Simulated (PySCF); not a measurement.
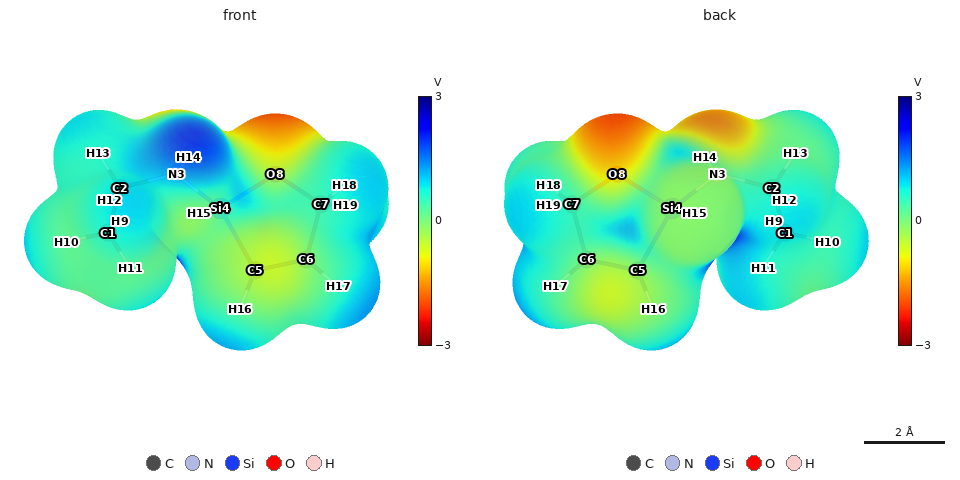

Figure 1: C$_{5}$H$_{11}$NOSi. The molecular electrostatic potential painted on the density surface at 0.004 e/bohr³, seen from the front and from behind; the colour scale runs from red (negative) to blue (positive).

Geometry: GFN2-xTB.

The calculation used PySCF 2.14.0, PBE0/pcSseg-1, SCF density, gas phase, non-relativistic.

```xyz
19

C     2.6893    0.6904   -0.3681
C     2.2456   -0.7240    0.0016
N     0.9605   -0.7651    0.6483
Si   -0.5106   -0.7341   -0.2233
C    -1.3648    0.8476   -0.8006
C    -2.5354    0.9011   -0.1806
C    -2.8192   -0.2341    0.7540
O    -1.7041   -1.0696    0.8500
H     2.7672    1.3084    0.5237
H     3.6576    0.6689   -0.8614
H     1.9604    1.1387   -1.0380
H     2.1731   -1.3293   -0.9031
H     2.9916   -1.1814    0.6604
H     0.9791   -0.3465    1.5668
H    -0.4178   -1.7438   -1.2777
H    -1.0468    1.6025   -1.4998
H    -3.2889    1.6676   -0.2846
H    -3.0739    0.1328    1.7565
H    -3.6724   -0.8208    0.3863
```

Q: Which sites attract a positive test charge, and which a negative one?

A: A positive charge is drawn to the negative regions and a negative charge to the positive ones. The most negative region (about −1.9 V, or −44 kcal/mol for a unit charge) lies over O8, the most positive (about +2.0 V, or +46 kcal/mol for a unit charge) over Si4 and H14. O8 is a likely acceptor of a hydrogen bond.

The PBE0/pcSseg-1 NMR shielding run behind this (19 atoms in its input) took 73 s of wall time on one thread of Arm Neoverse N1, with a peak memory of 0.87 GiB. The host was shared with other jobs, which can slow a run.
